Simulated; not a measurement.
# Co: a trial structure relaxed

Where does Co go from the start given, samarium (9R) type (R-3m, No. 166)?

Program: an electronic-structure code. Level of theory: DFT PBE, scalar-relativistic, plane waves, PAW. These are calculated values, not measurements.

## 1. Starting point

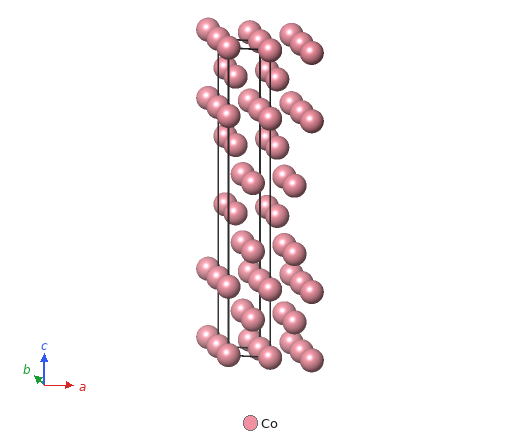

The starting structure, seen slightly off an axis (cobalt pink). 2×2×1 cells are drawn. Atoms on the faces are drawn again on the opposite ones. The cell drawn here is the conventional one.

As a file:

```
Co
1.0
     1.31177    0.75735    6.33972
    -1.31177    0.75735    6.33972
     0.00000   -1.51471    6.33972
Co
3
Direct
  0.00000 0.00000 0.00000
  0.22222 0.22222 0.22222
  0.77778 0.77778 0.77778
```

## 2. Probe: one point at the start

input.yaml reads:

```yaml
crystal:
  lattice:
    - [1.3117743877, 0.7573532958, 6.3397233053]
    - [-1.3117743877, 0.7573532958, 6.3397233053]
    - [0.0, -1.5147065918, 6.3397233053]
  atoms:
    - { symbol: Co, position: [0.0, 0.0, 0.0], spin: 3.0 }
    - { symbol: Co, position: [0.22222, 0.22222, 0.22222], spin: 3.0 }
    - { symbol: Co, position: [0.77778, 0.77778, 0.77778], spin: 3.0 }
basis:
  ecutwfc: 420
kpoints:
  mp_grid: { grid: [9, 9, 9] }
hamiltonian:
  xc: pbe
scf:
  occupations: { method: gaussian, width: 0.1 }
  lower_state_search: "off"
output:
  forces: true
  stress: true
  eigenvalues: true
  populations: true
magnetization:
  spin_polarized: true
```

Log, cut to the lines that bear on the results:

```text
Warning: RAYON_NUM_THREADS=1 ignored (pool sized by the plan → 1); use --threads N
[...]
Pseudopotentials: kind: paw
Pseudopotential: Co, paw, valence charge 17, recommended cutoff 420 eV (normal), Co.paw
Functional definition: PBE
[...]
Crystal: 3 atoms, lattice volume = 37.790 Å³
Basis set: ecut = 420 eV, 747 PW (Γ), FFT grids on a1−a3, a2−a3, a3, exchange–correlation on 36×36×90 points (8 copies of the dense FFT grid, shifted against one another)
Bands: 36, of which v1, the nominal top of the filled ones, is band 26 counted from 1 (25 counted from 0)
Symmetry: 12 space group operations
Space group: R-3m (ITA 166), of the structure as read, at distance tolerance 3.4e-5 Å
[...]
Free energy (F): -15378.024724 eV
[...]
E sigma→0 (E₀):  -15378.015391 eV
Entropy (-TS):   -0.018666 eV (-6.222 meV/atom)
Fermi energy:    15.627861 eV
[...]
--- Forces (eV/Å), atoms counted from 1 ---
  atom   1  Co    -0.00000000     0.00000000    -0.00000000
  atom   2  Co     0.00000000     0.00000000    -0.00622496
  atom   3  Co     0.00000000    -0.00000000     0.00622496
[...]
--- Stress (GPa, compression-positive) ---
      -21.372266       0.000000       0.000000
        0.000000     -21.372266      -0.000000
        0.000000      -0.000000     -20.927463
  P = ⅓ Tr σ = -21.2240 GPa (-212.240 kbar)
--- Band table (eV; the first three rows and the last of 170) ---
[...]
--- Löwdin populations: 3 sites ---
  site symbol       q [e]    m [muB]
     0     Co     16.7679     1.8537
     1     Co     16.7689     1.8595
     2     Co     16.7689     1.8595
  spilling = 0.013615 (of n_electrons = 51.000000)
```

Run time: 23 s. Hardware: 1 thread of an x86-64 CPU, shared host; peak memory 0.49 GiB.

Site by site:

| atom | moment in the atom's sphere (μB) | Löwdin electrons |
| --- | --- | --- |
| Co1 | 1.86 | 16.77 |
| Co2 | 1.87 | 16.77 |
| Co3 | 1.87 | 16.77 |

The Löwdin counts miss 0.69 of the 51 electrons, which the atomic orbitals do not span, so they are no charges.

The probe gives pressure -21.2 GPa, largest force 0.01 eV/Å, gap on this mesh none (metal). With stress or forces this large, a rough relaxation on a coarse mesh goes ahead of the careful one.

## 3. Coarse relaxation

input.yaml, as its differences from that of step 2:

```diff
@@ -6,5 +6,5 @@
   atoms:
-    - { symbol: Co, position: [0.0, 0.0, 0.0], spin: 3.0 }
-    - { symbol: Co, position: [0.22222, 0.22222, 0.22222], spin: 3.0 }
-    - { symbol: Co, position: [0.77778, 0.77778, 0.77778], spin: 3.0 }
+    - { symbol: Co, position: [0.0, 0.0, 0.0], spin: 2.05 }
+    - { symbol: Co, position: [0.22222, 0.22222, 0.22222], spin: 2.06 }
+    - { symbol: Co, position: [0.77778, 0.77778, 0.77778], spin: 2.06 }
 basis:
@@ -25 +25,6 @@
   spin_polarized: true
+relax:
+  adjacent_minimum: "off"
+  f_tol: 0.04
+  max_steps: 70
+  cell: { stress_tol: 0.4 }
```

Log:

```text
Warning: RAYON_NUM_THREADS=1 ignored (pool sized by the plan → 1); use --threads N
basis.fft_grid_basis auto: the FFT boxes are laid along the combinations [[1, 0, -1], [0, 1, -1], [0, 0, 1]] of the cell's own vectors, 2.624, 2.624 and 6.518 Å long. The dense box has 18×18×45 points. Along the cell's own vectors, as sized, it would have 45×45×45, 6.25 times as many. Of the 12 symmetry operations that the crystal satisfies within crystal.symmetry.tolerance (time reversal apart; of a slab, those that keep its plane) the dense box along the cell's own vectors carries 12, and the one as laid loses 8 of those. basis.fft_grid_basis: typed keeps the cell's own vectors: state it where this run's energies or levels are differenced outside the engine with another run's, or held beside a run that keeps those vectors.
Engine: dft, x86_64-unknown-linux-gnu
[... 3 set-up lines as earlier in the session ...]
  parameter kappa = 0.804
  parameter beta = 0.06672455060314922
  exchange = pbe_x(kappa = kappa, mu = beta*pi^2/3)
  correlation = pbe_c(beta = beta)
Crystal: 3 atoms, lattice volume = 37.790 Å³
Basis set: ecut = 420 eV, 747 PW (Γ), FFT grids on a1−a3, a2−a3, a3, exchange–correlation on 36×36×90 points (8 copies of the dense FFT grid, shifted against one another)
Bands: 35, of which v1, the nominal top of the filled ones, is band 26 counted from 1 (25 counted from 0)
[... 2 set-up lines as earlier in the session ...]
Magnetic group: BNS 166.97 (UNI 1327), of the structure as read, at distance tolerance 3.4e-5 Å
k-points: 85 of 729
Non-local potential: Co, projectors of the file, l = 0: 3, l = 1: 2, l = 2: 3, l = 3: 1
PAW form: soft (Blöchl's): semilocal exchange-correlation on the pseudo side does not see the compensation charge
PAW one-centre angular grid: Co, 590 points (default); XC on 64 Gauss nodes
Initial density: superposition of atomic densities (chi_scale 0.1, normalization cell)
Starting moments: Σ|m| = 6.17 μB on 3 of 3 sites
Initial wavefunctions: pseudopotential atomic-orbital guess
Functional: x = pbe(κ = 0.804, μ = 0.2195149727645171), c = pbe(β = 0.06672455060314922)
iter 1 solved again at ethr=1.58e-4 eV; its pass at ethr=3.10e-3 eV (dr2=8.04e-2 eV) is discarded
SCF iter   1: F=—  HF=-15377.712893 eV  |F-HF|=—  |Δ(HF+E_count)|=         —  Δρ=3.33e-2 (↑1.74e-2 ↓3.33e-2)  dr2=8.06e-2  dr2_m=2.01e-1  M=5.416 μB ∫|m|=5.552 μB  β_m=0.30  ethr=1.58e-4  ⟨swp⟩=1.4  Hψ=27532  notcnv=0
preconditioner: auto → Kerker (q_TF=auto, 2.868 Å⁻¹)  [metal: Δε(μ)=0.020 eV  Ē_g=8.786 eV  σ=0.100 eV  W_gap=0.11  n_scr=16 (ndim 8)  ℏωp=31.4 eV  f_vac=0.000  D(μ)=3.80/eV (n_scr^D=44)]
spin=Collinear: Kerker preconditioning applied to the charge; magnetization (m = ρ↑ − ρ↓) channel mixes plain (no charge-response kernel on spin).
SCF iter   2: F=—  HF=-15377.846810 eV  |F-HF|=—  |Δ(HF+E_count)|=   1.34e-1  Δρ=2.49e-2 (↑1.41e-2 ↓2.49e-2)  dr2=5.09e-2  dr2_m=1.20e-1  M=5.393 μB ∫|m|=5.610 μB  β_m=0.30  ethr=1.58e-4  ⟨swp⟩=2.0  Hψ=7025  notcnv=0
SCF iter   3: F=—  HF=-15377.922871 eV  |F-HF|=—  |Δ(HF+E_count)|=   7.61e-2  Δρ=2.22e-2 (↑1.15e-2 ↓2.22e-2)  dr2=1.19e-1  dr2_m=8.04e-2  M=5.377 μB ∫|m|=5.660 μB  β_m=0.30  ethr=9.98e-5  ⟨swp⟩=2.3  Hψ=8474  notcnv=0
SCF iter   4: F=—  HF=-15377.958896 eV  |F-HF|=—  |Δ(HF+E_count)|=   3.60e-2  Δρ=1.16e-2 (↑1.16e-2 ↓1.14e-2)  dr2=3.66e-3  dr2_m=4.45e-2  M=5.361 μB ∫|m|=5.699 μB  β_m=0.30  ethr=9.98e-5  ⟨swp⟩=1.9  Hψ=7613  notcnv=0  defer=3
SCF iter   5: F=—  HF=-15377.987671 eV  |F-HF|=—  |Δ(HF+E_count)|=   2.88e-2  Δρ=9.42e-3 (↑9.42e-3 ↓8.94e-3)  dr2=4.09e-3  dr2_m=2.82e-2  M=5.351 μB ∫|m|=5.732 μB  β_m=1.00  ethr=7.17e-6  ⟨swp⟩=2.0  Hψ=11240  notcnv=0  defer=3
SCF iter   6: F=—  HF=-15378.007139 eV  |F-HF|=—  |Δ(HF+E_count)|=   1.95e-2  Δρ=3.52e-3 (↑3.52e-3 ↓2.08e-3)  dr2=8.79e-4  dr2_m=2.64e-3  M=5.312 μB ∫|m|=5.808 μB  β_m=1.00  ethr=7.17e-6  ⟨swp⟩=2.0  Hψ=11468  notcnv=0  defer=12
SCF iter   7: F=—  HF=-15378.012506 eV  |F-HF|=—  |Δ(HF+E_count)|=   5.37e-3  Δρ=1.53e-3 (↑1.04e-3 ↓1.53e-3)  dr2=1.19e-4  dr2_m=5.23e-4  M=5.311 μB ∫|m|=5.839 μB  β_m=1.00  ethr=1.72e-6  ⟨swp⟩=2.0  Hψ=9530  notcnv=0  defer=15
SCF iter   8: F=—  HF=-15378.017230 eV  |F-HF|=—  |Δ(HF+E_count)|=   4.72e-3  Δρ=8.97e-4 (↑5.74e-4 ↓8.97e-4)  dr2=4.76e-5  dr2_m=1.78e-4  M=5.318 μB ∫|m|=5.856 μB  β_m=1.00  ethr=2.32e-7  ⟨swp⟩=2.0  Hψ=10005  notcnv=0  defer=15
SCF iter   9: F=—  HF=-15378.020288 eV  |F-HF|=—  |Δ(HF+E_count)|=   3.06e-3  Δρ=9.00e-4 (↑2.65e-4 ↓9.00e-4)  dr2=1.90e-4  dr2_m=1.02e-4  M=5.326 μB ∫|m|=5.867 μB  β_m=1.00  ethr=9.33e-8  ⟨swp⟩=2.0  Hψ=10035  notcnv=0  defer=16
SCF iter  10: F=—  HF=-15378.022117 eV  |F-HF|=—  |Δ(HF+E_count)|=   1.83e-3  Δρ=5.84e-4 (↑5.84e-4 ↓4.10e-4)  dr2=2.10e-4  dr2_m=3.26e-5  M=5.331 μB ∫|m|=5.874 μB  β_m=1.00  ethr=9.33e-8  ⟨swp⟩=2.0  Hψ=9909  notcnv=0  defer=17
SCF iter  11: F=—  HF=-15378.023227 eV  |F-HF|=—  |Δ(HF+E_count)|=   1.11e-3  Δρ=6.36e-4 (↑4.54e-4 ↓6.36e-4)  dr2=1.15e-4  dr2_m=7.29e-5  M=5.335 μB ∫|m|=5.880 μB  β_m=0.30  ethr=9.33e-8  ⟨swp⟩=2.0  Hψ=9982  notcnv=0  defer=32
SCF iter  12: F=—  HF=-15378.023930 eV  |F-HF|=—  |Δ(HF+E_count)|=   7.02e-4  Δρ=5.84e-4 (↑5.84e-4 ↓5.32e-4)  dr2=1.08e-4  dr2_m=8.11e-5  M=5.338 μB ∫|m|=5.884 μB  β_m=0.30  ethr=9.33e-8  ⟨swp⟩=2.1  Hψ=9433  notcnv=0  defer=42
SCF iter  13: F=—  HF=-15378.024283 eV  |F-HF|=—  |Δ(HF+E_count)|=   3.53e-4  Δρ=5.28e-4 (↑4.57e-4 ↓5.28e-4)  dr2=6.66e-6  dr2_m=7.69e-5  M=5.341 μB ∫|m|=5.888 μB  β_m=1.00  ethr=9.33e-8  ⟨swp⟩=2.0  Hψ=6596  notcnv=0  defer=48
SCF iter  14: F=—  HF=-15378.024402 eV  |F-HF|=—  |Δ(HF+E_count)|=   1.19e-4  Δρ=3.02e-4 (↑1.76e-4 ↓3.02e-4)  dr2=1.27e-5  dr2_m=1.02e-5  M=5.344 μB ∫|m|=5.891 μB  β_m=1.00  ethr=1.31e-8  ⟨swp⟩=2.0  Hψ=9930  notcnv=0  defer=48
SCF iter  15: F=—  HF=-15378.024526 eV  |F-HF|=—  |Δ(HF+E_count)|=   1.24e-4  Δρ=2.88e-4 (↑1.77e-4 ↓2.88e-4)  dr2=1.67e-5  dr2_m=4.76e-6  M=5.346 μB ∫|m|=5.894 μB  β_m=0.30  ethr=1.31e-8  ⟨swp⟩=2.0  Hψ=9468  notcnv=0  defer=51
Mixer restart at iter 15: flushing history
spin-set hold released at iteration 15 (site moments contracting): the magnetisation degrees of freedom join the quasi-Newton model from the next iteration; the mixer history was flushed
SCF iter  16: F=—  HF=-15378.024615 eV  |F-HF|=—  |Δ(HF+E_count)|=   8.88e-5  Δρ=2.58e-4 (↑1.81e-4 ↓2.58e-4)  dr2=7.68e-6  dr2_m=8.28e-6  M=5.347 μB ∫|m|=5.895 μB  β_m=0.65  ethr=1.31e-8  ⟨swp⟩=2.0  Hψ=8274  notcnv=0  defer=51
SCF iter  17: F=—  HF=-15378.024728 eV  |F-HF|=—  |Δ(HF+E_count)|=   1.13e-4  Δρ=4.18e-4 (↑8.28e-5 ↓4.18e-4)  dr2=7.09e-5  dr2_m=1.30e-5  M=5.352 μB ∫|m|=5.901 μB  β_m=0.62  ethr=1.31e-8  ⟨swp⟩=2.0  Hψ=10007  notcnv=0  defer=53
SCF iter  18: F=—  HF=-15378.024728 eV  |F-HF|=—  |Δ(HF+E_count)|=   4.80e-8  Δρ=5.93e-4 (↑1.56e-4 ↓5.93e-4)  dr2=1.97e-4  dr2_m=2.22e-5  M=5.352 μB ∫|m|=5.901 μB  β_m=0.62  ethr=1.31e-8  ⟨swp⟩=2.0  Hψ=9988  notcnv=0  defer=55
SCF iter  19: F=—  HF=-15378.024725 eV  |F-HF|=—  |Δ(HF+E_count)|=   2.93e-6  Δρ=2.46e-4 (↑1.42e-4 ↓2.46e-4)  dr2=4.28e-5  dr2_m=3.68e-6  M=5.352 μB ∫|m|=5.902 μB  β_m=0.53  ethr=1.31e-8  ⟨swp⟩=2.0  Hψ=9788  notcnv=0  defer=55
SCF iter  20: F=—  HF=-15378.024724 eV  |F-HF|=—  |Δ(HF+E_count)|=   1.22e-6  Δρ=6.34e-5 (↑3.29e-5 ↓6.34e-5)  dr2=2.94e-6  dr2_m=2.28e-7  M=5.352 μB ∫|m|=5.902 μB  β_m=0.60  ethr=1.31e-8  ⟨swp⟩=2.1  Hψ=7604  notcnv=0  defer=55
iter 21 did not close the SCF: its close was put off until two iterations running show no level that it waits for move by more than its bar (scf_convergence_deferred on its scf_iter line)
SCF iter  21: F=-15378.024724 eV  HF=-15378.024724 eV  |F-HF|=3.26e-8  |Δ(HF+E_count)|=   2.26e-8  Δρ=9.02e-6 (↑4.09e-6 ↓9.02e-6)  dr2=4.82e-8  dr2_m=5.73e-9  M=5.352 μB ∫|m|=5.902 μB  β_m=0.80  ethr=1.96e-10  ⟨swp⟩=6.0  Hψ=22835  notcnv=0
iter 22 did not close the SCF: its close was put off until two iterations running show no level that it waits for move by more than its bar (scf_convergence_deferred on its scf_iter line)
SCF iter  22: F=-15378.024724 eV  HF=-15378.024724 eV  |F-HF|=9.93e-9  |Δ(HF+E_count)|=   1.38e-8  Δρ=4.74e-6 (↑1.06e-6 ↓4.74e-6)  dr2=1.06e-8  dr2_m=1.75e-9  M=5.352 μB ∫|m|=5.902 μB  β_m=0.90  ethr=9.45e-11  ⟨swp⟩=1.4  Hψ=16701  notcnv=0
SCF iter  23: F=-15378.024724 eV  HF=-15378.024724 eV  |F-HF|=3.17e-9  |Δ(HF+E_count)|=    0.00e0  Δρ=2.21e-6 (↑6.33e-7 ↓2.21e-6)  dr2=3.50e-9  dr2_m=2.32e-10  M=5.352 μB ∫|m|=5.902 μB  ethr=2.09e-11  ⟨swp⟩=1.3  Hψ=12355  notcnv=0
SCF 1 converged in 23 iterations: F = -15378.024724 eV  dr2 = 3.50e-9
relax step   1: F+E_penalty+E_count = -15378.02472372 eV  Δ(F+E_penalty+E_count) = +0.000e0 eV  max|allowed force component| = 6.301e-3 eV/Å  Δτ_max = 0.0000 Å  P = -21.224 GPa  Ω = 37.790 Å³  (23 SCF iters, dr2 threshold 1.00e-7 eV, accepted)
[... 23 lines left out ...]
relax step   2: F+E_penalty+E_count = -15378.38702361 eV  Δ(F+E_penalty+E_count) = -3.623e-1 eV  max|allowed force component| = 7.302e-2 eV/Å  Δτ_max = 0.0003 Å  P = -9.798 GPa  Ω = 34.186 Å³  energy of the carried Pulay correction = +3.834e-3 eV  (13 SCF iters, dr2 threshold 3.00e-7 eV, accepted)
[... 16 lines left out ...]
relax step   3: F+E_penalty+E_count = -15378.42972837 eV  Δ(F+E_penalty+E_count) = -4.270e-2 eV  max|allowed force component| = 6.029e-2 eV/Å  Δτ_max = 0.0099 Å  P = +6.755 GPa  Ω = 31.549 Å³  energy of the carried Pulay correction = +6.891e-3 eV  (11 SCF iters, dr2 threshold 3.00e-7 eV, accepted)
[... 15 lines left out ...]
relax step   4: F+E_penalty+E_count = -15378.44738522 eV  Δ(F+E_penalty+E_count) = -1.766e-2 eV  max|allowed force component| = 1.537e-2 eV/Å  Δτ_max = 0.0044 Å  P = -0.894 GPa  Ω = 32.578 Å³  energy of the carried Pulay correction = +5.672e-3 eV  (10 SCF iters, dr2 threshold 3.00e-7 eV, accepted)
[... 11 lines left out ...]
relax step   5: F+E_penalty+E_count = -15378.44797238 eV  Δ(F+E_penalty+E_count) = -5.872e-4 eV  max|allowed force component| = 1.743e-3 eV/Å  Δτ_max = 0.0011 Å  P = -0.021 GPa  Ω = 32.450 Å³  energy of the carried Pulay correction = +5.821e-3 eV  (7 SCF iters, dr2 threshold 3.00e-7 eV, accepted)
[... 14 lines left out ...]
relax step   6: F+E_penalty+E_count = -15378.44309992 eV  Δ(F+E_penalty+E_count) = +4.872e-3 eV  max|allowed force component| = 1.437e-3 eV/Å  Δτ_max = 0.0000 Å  P = -0.030 GPa  Ω = 32.450 Å³  stress off target by 2.05e-1 GPa  SCF on the basis re-selected at this cell (its energy is not comparable with the rows above)  (10 SCF iters)
basis re-selected at this cell: Δ(F+E_penalty+E_count) = +4.872e-3 eV, ΔP = -0.009 GPa vs the last step (what re-selecting the basis moved, of the pressure what is left beyond the Pulay correction that the steps carried, after the strain that the cell walked since its last selection, with what the two solves' SCF thresholds leave and, on support functions, any second-order correction that the steps lacked; it is no measure of the basis error at this ecutwfc). This SCF's stress stands 2.05e-1 GPa from its target on what of the cell is left free (relax.cell.stress_tol is 4.00e-1 GPa) and its largest allowed force component is 1.44e-3 eV/Å (relax.f_tol is 4.00e-2 eV/Å): within both
SCF converged after 10 iterations
Magnetization: 4.6506 μB (27.8253 up, 23.1747 down)
Absolute magnetization: 5.1484 μB (∫|ρ↑−ρ↓|, with the PAW one-centre terms)
Spin contamination: 0.0791 ħ² per cell (⟨S²⟩ above its minimum at these occupations)
Per-site moments (μB) at R_I (Å): [(1.6379445984891419, 1.0240420750013302), (1.6198742978510567, 1.0194849460768405), (1.6198742978510565, 1.0194849460768405)]
Free energy (F): -15378.443100 eV
Harris-Foulkes:  -15378.443100 eV  (|F-HF|=5.07e-10)
Internal energy: -15378.429880 eV  (E = F + TS)
E sigma→0 (E₀):  -15378.436490 eV
Entropy (-TS):   -0.013220 eV (-4.407 meV/atom)
Fermi energy:    18.809582 eV
--- Per-component energies (eV) ---
  E_band       = -727.820199
  E_kinetic    = 1361.445448
  E_local      = -8485.238524  (includes V_loc(G=0)·N_el)
  E_nonlocal   = 1362.453937
  E_hartree    = 3557.549022
  E_xc         = -477.133058
  E_vxc        = -615.721208  (∫ρ·V_xc dr)
  E_paw        = -4545.572707  (= ΣΔE_a)
  E_vpaw       = -1465.858397  (= ΣTr[D̂ρ^β])
  E_aug_tail   = 0.000256  (compensation charges beyond the density's cutoff)
  E_ewald      = -8151.934253
  E_smearing   = -0.013220  (= −TS)
  E_closure    = -0.000000  (closes the sum)
  Σ components = -15378.443100   (vs F -15378.443100, Δ=0.00e0)
--- Forces (eV/Å), atoms counted from 1 ---
  atom   1  Co    -0.00000000     0.00000000    -0.00000000
  atom   2  Co    -0.00000000    -0.00000000     0.00143702
  atom   3  Co     0.00000000     0.00000000    -0.00143702
  max |Σ_I F_I| component: 2.63e-31 eV/Å
--- Stress (GPa, compression-positive) ---
        0.057229       0.000000       0.000000
        0.000000       0.057229       0.000000
        0.000000       0.000000      -0.205006
  P = ⅓ Tr σ = -0.0302 GPa (-0.302 kbar)
--- Band table (eV; the first three rows and the last of 170) ---
  k-point 0 ↑: bands = ["-77.2604", "-77.2221", "-77.2098", "-40.5918", "-40.5779", "-40.3700", "-40.3700", "-40.3434", "-40.3434", "-40.3394", "-40.3141", "-40.3141", "9.7268", "13.0319", "13.0496", "16.0828", "16.0828", "16.1372", "16.2342", "16.2390", "16.2390", "16.2833", "16.4180", "16.4180", "17.0060", "17.0060", "17.7501", "17.7501", "17.8780", "17.8780", "29.6067", "29.7182", "40.7218", "41.1445", "42.9615"]
[... 3 lines left out ...]
--- Relaxed structure (5 steps of the walk, 5 accepted, 1 SCFs on fresh bases) ---
  F+E_penalty+E_count = -15378.44309992 eV   max|allowed force component| = 1.437e-3 eV/Å   (the final SCF, on the basis selected at the relaxed cell)
  cell:  # Å, volume = 32.4500 Å³
    - [1.2412631212137342, 0.7166435971359364, 6.079893952761006]
    - [-1.2412631212137342, 0.7166435971359364, 6.079893952761006]
    - [2.463051230713747e-34, -1.4332871943677754, 6.079893952749702]
  atoms:
    - { symbol: Co, position: [-3.0403070231507187e-20, -3.040307023150712e-20, -3.040307022533353e-20] }
    - { symbol: Co, position: [0.22186029824733744, 0.22186029824733744, 0.2218602982473374] }
    - { symbol: Co, position: [0.7781397017526624, 0.7781397017526624, 0.7781397017526623] }
--- Löwdin populations: 3 sites ---
  site symbol       q [e]    m [muB]
     0     Co     16.7811     1.6249
     1     Co     16.7810     1.6080
     2     Co     16.7810     1.6080
  spilling = 0.012879 (of n_electrons = 51.000000)
```

It took 1.8 min on 1 thread of an x86-64 CPU, shared host; peak memory 0.51 GiB.

Step by step:

| step | E - E(step 1) (eV/cell) | largest force component (eV/Å) | pressure (GPa) | volume (Å³) |
| --- | --- | --- | --- | --- |
| 1 | 0.0000 | 0.0063 | -21.22 | 37.79 |
| 2 | -0.3623 | 0.0730 | -9.80 | 34.19 |
| 3 | -0.4050 | 0.0603 | 6.76 | 31.55 |
| 4 | -0.4227 | 0.0154 | -0.89 | 32.58 |
| 5 | -0.4232 | 0.0017 | -0.02 | 32.45 |
| 6 | -0.4184 | 0.0014 | -0.03 | 32.45 |

Step 1 is the start. Step 6 repeats the geometry before it on a plane-wave basis chosen anew for that cell, so its energy need not be comparable with the rows above.

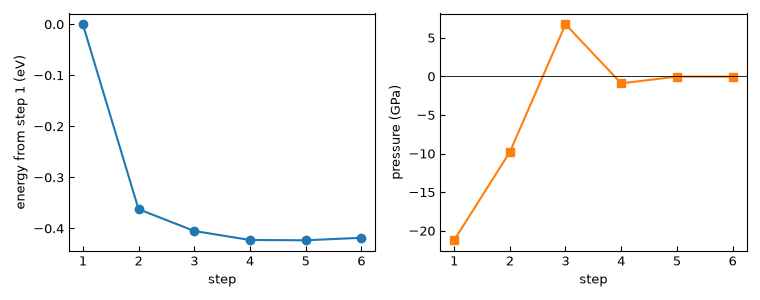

Energy and pressure along the relaxation.

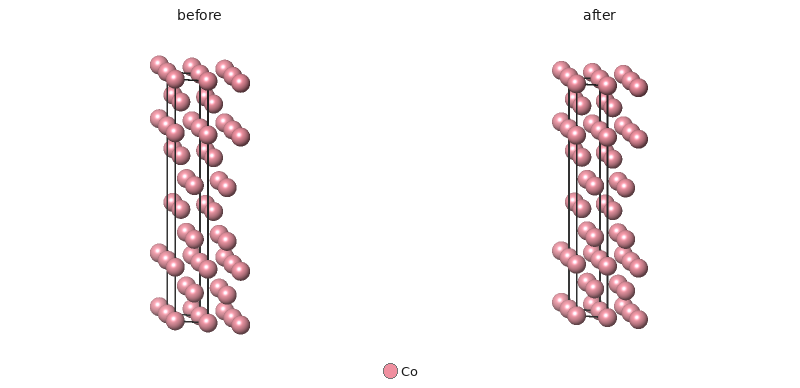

Before and after, at one scale.

Lengths and angles in the start's conventional setting:

|  | before | after | change |
| --- | --- | --- | --- |
| a (Å) | 2.624 | 2.483 | -5.4 % |
| b (Å) | 2.624 | 2.483 | -5.4 % |
| c (Å) | 19.019 | 18.240 | -4.1 % |
| volume (Å³/atom) | 12.60 | 10.82 | -14.1 % |
| shortest distance (Å) | 2.600 | 2.471 | -4.9 % |
| space group (0.01 Å) | R-3m | R-3m | same |

The run keeps the 12 symmetry operations of the start, so it could not have lowered the symmetry.

By site:

| atom | moment in the atom's sphere (μB) | Löwdin electrons |
| --- | --- | --- |
| Co1 | 1.64 | 16.78 |
| Co2 | 1.62 | 16.78 |
| Co3 | 1.62 | 16.78 |

The Löwdin counts miss 0.66 of the 51 electrons, which the atomic orbitals do not span, so they are no charges.

(Continued in part 2 of 2.)
